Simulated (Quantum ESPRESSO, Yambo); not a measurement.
Two runs on P (buckled honeycomb monolayer).

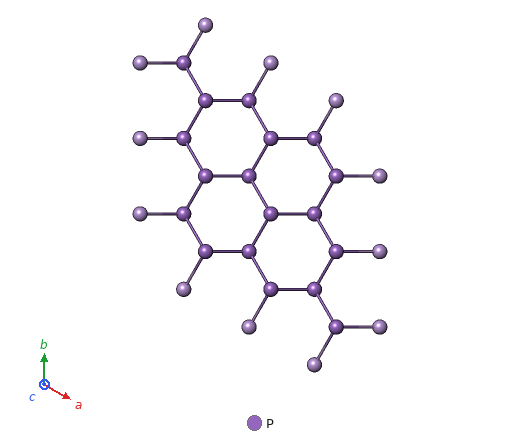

The structure (phosphorus purple). 3×3×1 cells are drawn. Some periodic images of atoms are drawn too.

The cell holds 2 atoms: 2 P. Cell: a = 3.283 Å, b = 3.283 Å, c = 14.000 Å, α = 90.0°, β = 90.0°, γ = 120.0°. Vacuum lies along c.

```xyz
2
Lattice="3.2833 0.0000 0.0000 -1.6417 2.8434 0.0000 0.0000 0.0000 14.0000" Properties=species:S:1:pos:R:3
P     0.0000    1.8956    6.3791
P     1.6417    0.9478    7.6209
```

The structure was relaxed with PBE. The runs that relaxed it are not among those shown.

The first (Yambo, G0W0 on PBE, norm-conserving files, 6×6×1 mesh, 66 bands, screening to 129.3 eV, Godby-Needs plasmon pole) moved the gap on the mesh from 1.93 eV to 3.33 eV.

**Question.** What gap does the second give (Yambo, evGW on PBE, norm-conserving files, 6×6×1 mesh, 66 bands, screening to 129.3 eV, Godby-Needs plasmon pole, carried to self-consistency)?

3.92 eV, that is +0.59 eV from the first. Updating W too weakens the screening and widens the gap further.

Wall times in the study that this comes from, which may hold more runs than are used here (PBE, P, 2 atoms, cutoff 36 Ry), all on 4 MPI ranks of Arm Neoverse V1, shared host:

| program | run | k-mesh | bands | runs | wall time |
| --- | --- | --- | --- | --- | --- |
| Quantum ESPRESSO's pw.x | SCF | 12×12×1 | – | 1 | 3.5 s |
| Quantum ESPRESSO's pw.x | states at fixed density | 6×6×1 | 66 | 1 | 4.4 s |

Each time is that of one step. Some steps read the files of earlier runs, which need not all be listed here.

[Paths, hosts, dates, memory and timing lines, banners, echoed tables and standing remarks are left out of the program output.]

[Logs are printed without paths, hosts, clocks, repeated set-up lines and the standing remarks that a program may print on its own settings, such as how far it seeks lower states.]

[Runs of the session that timed out or met a known fault of the program may be left out.]

[Hosts, paths, dates, database ids (printed as entryN), source tags and the programs' standing remarks are cut or masked in the printed files.]

[This study's Quantum ESPRESSO runs used version 7.5.]
